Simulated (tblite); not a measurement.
# C₂H₇As: geometry relaxation

- system: C₂H₇As, SMILES C[AsH]C
- method: GFN2-xTB geometry optimisation, gas phase (tblite 0.8.0)

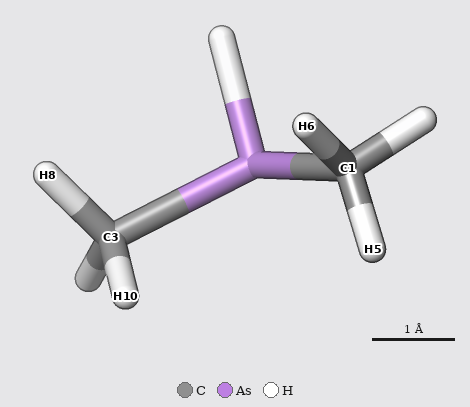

Fig. 1: The structure as given in the input (stick view, seen at a tilt; atoms are numbered from 1 in the order of the input).

### The input
```
{"job": {"xc": "GFN2-xTB", "basis": "xTB", "kind": "relax"}, "charge": 0, "multiplicity": 1}
C     -1.618900     0.150600    -0.107400
As    -0.035500    -0.842400     0.264600
C      1.647700     0.004200    -0.346500
H     -2.495500    -0.374600     0.340500
H     -1.812400     0.293200    -1.158400
H     -1.546100     1.143100     0.403800
H      0.107000    -0.831600     1.857500
H      2.133300     0.558000     0.515000
H      2.333600    -0.790500    -0.704500
H      1.322300     0.708600    -1.154800
```

The first line tells a small driver script what to run in tblite; the rest is the geometry in Å.

Run as:
```bash
OMP_NUM_THREADS=1 python <driver script> task.json out
```

### Output
```
step      E/eV     max force
  0    -276.77103    3.414
  1    -277.03738    2.112
  2    -277.20413    0.932
  3    -277.27201    0.835
  4    -277.30835    0.493
  5    -277.32561    0.379
  6    -277.34304    0.395
  7    -277.35655    0.380
  8    -277.36953    0.366
  9    -277.38129    0.356
 10    -277.39214    0.277
 11    -277.39958    0.254
 12    -277.40487    0.196
 13    -277.41108    0.279
 14    -277.41842    0.334
 15    -277.42568    0.267
 16    -277.43063    0.169
 17    -277.43315    0.136
 18    -277.43537    0.159
 19    -277.43915    0.195
 20    -277.44404    0.194
 21    -277.44832    0.169
 22    -277.45147    0.152
 23    -277.45417    0.164
 24    -277.45626    0.127
 25    -277.45812    0.109
 26    -277.45921    0.078
 27    -277.45973    0.063
 28    -277.46009    0.062
 29    -277.46055    0.062
 30    -277.46109    0.076
 31    -277.46159    0.061
 32    -277.46195    0.050
 33    -277.46221    0.050
 34    -277.46250    0.067
 35    -277.46299    0.095
 36    -277.46395    0.127
 37    -277.46586    0.168
 38    -277.46888    0.189
 39    -277.47285    0.195
 40    -277.47774    0.148
 41    -277.48012    0.167
 42    -277.48226    0.173
 43    -277.48471    0.150
 44    -277.48786    0.145
 45    -277.48977    0.154
 46    -277.49237    0.179
 47    -277.49684    0.160
 48    -277.50066    0.183
 49    -277.50313    0.159
 50    -277.50267    0.186
 51    -277.50471    0.043
 52    -277.50485    0.050
 53    -277.50501    0.037
 54    -277.50518    0.026
 55    -277.50536    0.037
 56    -277.50551    0.043
 57    -277.50567    0.041
 58    -277.50581    0.032
 59    -277.50594    0.031
 60    -277.50609    0.038
 61    -277.50635    0.051
 62    -277.50686    0.073
 63    -277.50770    0.086
 64    -277.50864    0.073
 65    -277.50944    0.071
 66    -277.51004    0.069
 67    -277.51058    0.062
 68    -277.51117    0.065
 69    -277.51147    0.038
 70    -277.51165    0.047
 71    -277.51178    0.053
 72    -277.51208    0.047
 73    -277.51236    0.055
 74    -277.51261    0.021
 75    -277.51272    0.017
 76    -277.51274    0.012
 77    -277.51275    0.010
 78    -277.51277    0.007
 79    -277.51278    0.007
 80    -277.51279    0.006
 81    -277.51279    0.004
 82    -277.51280    0.003
```

### Trajectory as extended XYZ (Å, eV, eV/Å), 10 of the 12 frames kept, from step=0 to step=82
```
10
Properties=species:S:1:pos:R:3:forces:R:3 step=0 energy=-276.77103
C    -1.6189    0.1506   -0.1074   -0.7500   1.6840   1.4720
As   -0.0355   -0.8424    0.2646    0.7650  -3.3110   0.3310
C     1.6477    0.0042   -0.3465   -0.1800   1.2710   0.6980
H    -2.4955   -0.3746    0.3405    0.6300   0.2560  -0.3070
H    -1.8124    0.2932   -1.1584    0.1340   0.0030  -0.2730
H    -1.5461    1.1431    0.4038   -0.3570  -0.3720  -0.5500
H     0.1070   -0.8316    1.8575   -0.1680   0.7260  -0.8340
H     2.1333    0.5580    0.5150   -0.3780  -0.3950  -1.1900
H     2.3336   -0.7905   -0.7045   -0.4830   0.6640   0.0820
H     1.3223    0.7086   -1.1548    0.7880  -0.5260   0.5710
10
Properties=species:S:1:pos:R:3:forces:R:3 step=7 energy=-277.35655
C    -1.5716    0.1590   -0.0515   -0.2920   0.2420   0.0170
As   -0.0366   -1.0423    0.2622    0.1650  -0.1160  -0.0580
C     1.5706   -0.0017   -0.3020    0.1990   0.1740  -0.1320
H    -2.4613   -0.3437    0.3420    0.1040   0.0130   0.0350
H    -1.7511    0.2872   -1.1191    0.1620  -0.0700  -0.0860
H    -1.5440    1.1575    0.3913    0.2790  -0.1430   0.0540
H     0.0877   -0.7355    1.7281   -0.0220   0.0980   0.0170
H     2.0888    0.5657    0.4771   -0.3270  -0.1370   0.0400
H     2.2966   -0.7173   -0.6996   -0.0580  -0.0070   0.0570
H     1.3563    0.6899   -1.1185   -0.2110  -0.0540   0.0580
10
Properties=species:S:1:pos:R:3:forces:R:3 step=14 energy=-277.41842
C    -1.5361    0.1508   -0.0600   -0.0470   0.0390   0.0610
As   -0.0264   -1.0989    0.2601   -0.1190   0.0820   0.0120
C     1.5275   -0.0070   -0.3219    0.0710   0.0690   0.0190
H    -2.4395   -0.3136    0.3558    0.1540   0.1510  -0.1190
H    -1.6860    0.2800   -1.1360    0.0120   0.0330   0.1610
H    -1.4036    1.1309    0.4159    0.0540  -0.2630  -0.1990
H     0.0814   -0.6783    1.6964    0.0250  -0.1060   0.1020
H     1.9506    0.5480    0.5182   -0.0740   0.0010  -0.1650
H     2.2998   -0.6848   -0.6970   -0.0590   0.1320  -0.0050
H     1.2678    0.6916   -1.1217   -0.0170  -0.1390   0.1330
10
Properties=species:S:1:pos:R:3:forces:R:3 step=29 energy=-277.46055
C    -1.4676    0.1457   -0.0647    0.0160  -0.0160   0.0000
As   -0.0305   -1.1636    0.2825   -0.0380  -0.0120   0.0430
C     1.4593   -0.0001   -0.3080    0.0040  -0.0030  -0.0070
H    -2.4159   -0.1949    0.3457   -0.0090  -0.0130   0.0280
H    -1.5884    0.2555   -1.1426   -0.0090   0.0120  -0.0020
H    -1.2247    1.1156    0.3636   -0.0040   0.0360  -0.0120
H     0.0792   -0.8072    1.7462    0.0090  -0.0340  -0.0320
H     1.8363    0.6314    0.4915   -0.0300   0.0340   0.0340
H     2.2857   -0.5974   -0.6877    0.0340  -0.0250  -0.0010
H     1.1023    0.6336   -1.1166    0.0270   0.0200  -0.0520
10
Properties=species:S:1:pos:R:3:forces:R:3 step=37 energy=-277.46586
C    -1.4640    0.1549   -0.0535    0.0410  -0.0340  -0.0480
As   -0.0426   -1.1760    0.2570    0.1250   0.0940  -0.0160
C     1.4566    0.0052   -0.3161   -0.1100  -0.1090   0.0640
H    -2.4053   -0.1688    0.3802   -0.0710  -0.0170   0.0380
H    -1.6002    0.2539   -1.1288   -0.0680  -0.0200  -0.0840
H    -1.2058    1.1324    0.3403    0.0520   0.0760   0.1080
H     0.1012   -0.8662    1.7297   -0.0180  -0.0170  -0.0480
H     1.7589    0.6679    0.4926    0.0190  -0.0010  -0.0710
H     2.3143   -0.5914   -0.6297   -0.0340   0.0860   0.0400
H     1.1226    0.6067   -1.1618    0.0640  -0.0580   0.0160
10
Properties=species:S:1:pos:R:3:forces:R:3 step=44 energy=-277.48786
C    -1.4710    0.1892   -0.0310    0.0080  -0.0250   0.0230
As   -0.0603   -1.1875    0.1361    0.0550  -0.0110  -0.0790
C     1.4489    0.0065   -0.3160    0.0520   0.0450   0.0170
H    -2.3745   -0.0906    0.5097    0.0510  -0.0420   0.0100
H    -1.7295    0.2564   -1.0901    0.0010   0.0660   0.0400
H    -1.1453    1.1703    0.3145    0.0310  -0.0680  -0.0100
H     0.1696   -1.0448    1.6162   -0.1220   0.0330   0.0710
H     1.5362    0.7967    0.4320    0.0180  -0.0210  -0.1390
H     2.3969   -0.5330   -0.3690   -0.1190   0.0150   0.0440
H     1.2645    0.4555   -1.2924    0.0250   0.0080   0.0230
10
Properties=species:S:1:pos:R:3:forces:R:3 step=52 energy=-277.50485
C    -1.4757    0.1879   -0.0210   -0.0020   0.0140   0.0220
As   -0.0582   -1.1831    0.0574    0.0030   0.0080   0.0170
C     1.4593    0.0208   -0.3246    0.0240   0.0120   0.0070
H    -2.3288   -0.1108    0.5862   -0.0050  -0.0100  -0.0200
H    -1.8184    0.2989   -1.0504    0.0170   0.0200   0.0110
H    -1.1123    1.1515    0.3327   -0.0160  -0.0090  -0.0010
H     0.1101   -1.0892    1.5544   -0.0050  -0.0050  -0.0070
H     1.4660    0.8824    0.3430   -0.0130  -0.0390  -0.0290
H     2.4001   -0.5175   -0.2152    0.0040   0.0280   0.0030
H     1.3934    0.3778   -1.3525   -0.0070  -0.0210  -0.0030
10
Properties=species:S:1:pos:R:3:forces:R:3 step=67 energy=-277.51058
C    -1.4644    0.1916   -0.0040   -0.0120  -0.0220  -0.0090
As   -0.0534   -1.1860    0.0926   -0.0460  -0.0050   0.0110
C     1.4526    0.0079   -0.3439    0.0250   0.0120  -0.0560
H    -2.3658   -0.1675    0.4907   -0.0190   0.0270  -0.0230
H    -1.7082    0.3985   -1.0470    0.0040  -0.0290   0.0190
H    -1.1499    1.1211    0.4661    0.0120   0.0010   0.0230
H     0.1101   -1.0587    1.5880    0.0290  -0.0040  -0.0140
H     1.4301    0.9106    0.2621    0.0220   0.0190   0.0270
H     2.4087   -0.4956   -0.2013   -0.0420   0.0220   0.0070
H     1.3758    0.2967   -1.3935    0.0280  -0.0210   0.0150
10
Properties=species:S:1:pos:R:3:forces:R:3 step=74 energy=-277.51261
C    -1.4719    0.1929    0.0087   -0.0030   0.0040  -0.0020
As   -0.0594   -1.1827    0.0885    0.0090  -0.0070  -0.0180
C     1.4513    0.0094   -0.3550   -0.0100   0.0030   0.0120
H    -2.3904   -0.1700    0.4672    0.0030  -0.0180   0.0000
H    -1.6871    0.4235   -1.0352    0.0030   0.0120   0.0090
H    -1.1664    1.1074    0.5137    0.0070   0.0090  -0.0090
H     0.1340   -1.0654    1.5792    0.0030   0.0070   0.0120
H     1.4111    0.9335    0.2198    0.0050  -0.0170  -0.0060
H     2.4010   -0.4879   -0.1611   -0.0160   0.0110   0.0050
H     1.4132    0.2579   -1.4158   -0.0020  -0.0040  -0.0030
10
Properties=species:S:1:pos:R:3:forces:R:3 step=82 energy=-277.51280
C    -1.4708    0.1938    0.0114    0.0010   0.0010   0.0020
As   -0.0596   -1.1837    0.0870    0.0000   0.0000  -0.0020
C     1.4488    0.0084   -0.3583    0.0010   0.0000   0.0010
H    -2.3915   -0.1768    0.4594   -0.0010  -0.0020  -0.0010
H    -1.6788    0.4391   -1.0303    0.0000  -0.0010   0.0010
H    -1.1681    1.1022    0.5290    0.0010   0.0030   0.0000
H     0.1367   -1.0647    1.5782    0.0000   0.0010  -0.0010
H     1.3997    0.9396    0.2033   -0.0010   0.0000  -0.0010
H     2.3983   -0.4810   -0.1471    0.0000  -0.0010   0.0000
H     1.4207    0.2416   -1.4229   -0.0010   0.0000   0.0010
```

### Summary

- outcome: converged
- total energy: −277.5128 eV
- hardware: 1 CPU thread, shared host
- peak memory: 0.18 GiB

Run time: the GFN2-xTB geometry optimisation behind this (10 atoms in its input) took 0.33 s (wall time) on one thread of AMD EPYC 7B13. The machine was shared with other jobs.
